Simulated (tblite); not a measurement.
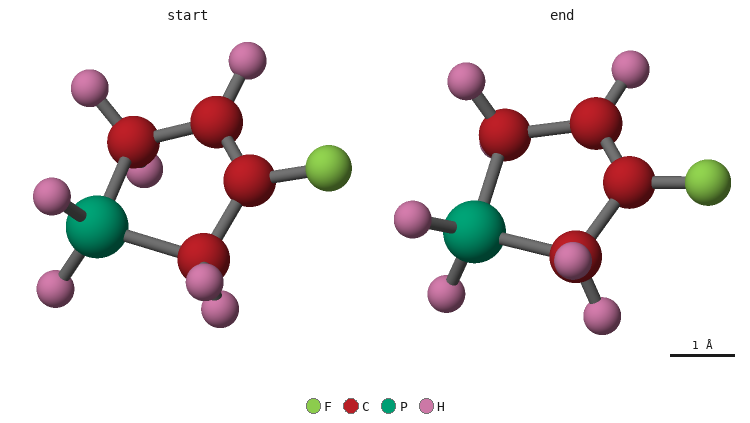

The structure of C4H7FP (charge +1) before (left) and after (right) a relaxation, at one scale.

A ball-and-stick model, seen at a tilt.

The calculation used tblite 0.8.0, GFN2-xTB geometry optimisation, gas phase. 

### What changed between the two?

After 59 geometry steps the energy has fallen by 9.36 kcal/mol. The atom that moves furthest after the best rigid fit is an H atom (0.56 Å). Largest moves by element: H 0.56 Å, F 0.35 Å, C 0.18 Å, P 0.17 Å. Some distances before and after: C–F 1.408 → 1.321 Å, C–C 1.458 → 1.520 Å, C–H 1.107 → 1.077 Å, H–P 1.404 → 1.374 Å. Bond angles that change, for instance: H–P–H 114.6° → 107.1°, P–C–H 105.7° → 112.8°, H–C–H 113.3° → 107.3°. Among other motions, torsion angles change about C–P by about 25°, C–P by about 25°, C–C by about 20°.
